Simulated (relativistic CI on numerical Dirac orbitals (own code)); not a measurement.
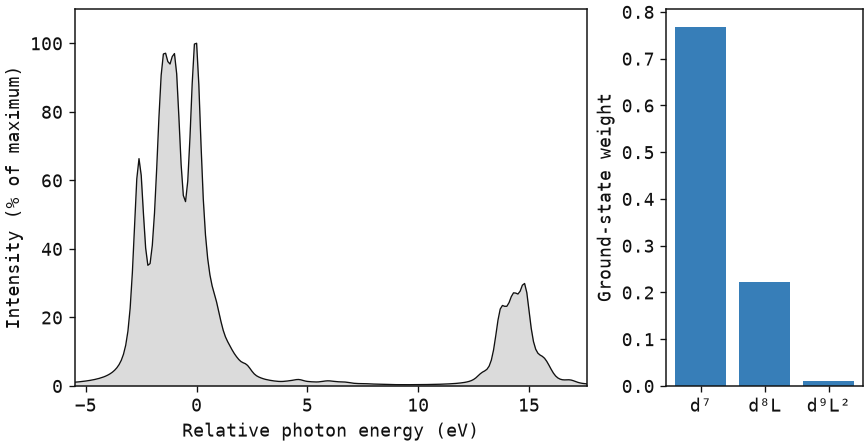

L₂,₃ X-ray absorption of nominal Co²⁺ (d⁷) with Δ = 5.2, U_dd = 7.8, U_pd = 9.6, 10Dq = 0.5 (ligand 0), V(eg) = 3, V(t2g) = −1.35 eV, final-state hopping scaled by 0.8. Charge-transfer multiplet model of a cubic metal–ligand cluster, up to 2 ligand holes (L), atomic integrals computed for Dirac–Coulomb–Breit ions and scaled by 0.7, 20 K, Voigt broadening (Lorentzian 0.4 eV, Gaussian 0.3 eV). Energies are counted from the highest peak in the lower part of the range.

> Describe the spectrum and the ground state.

The main maxima lie at −2.6 eV (66), −1.4 eV (97), −1.0 eV (97), 0.0 eV (100) and 14.8 eV (30), heights in % of the largest. The features below about 9 eV belong to the L₃ edge, those above mostly to the L₂ edge. The ground state is 77 % d⁷, 22 % d⁸L and 1 % d⁹L², with 7.24 d electrons and S = 1.50.
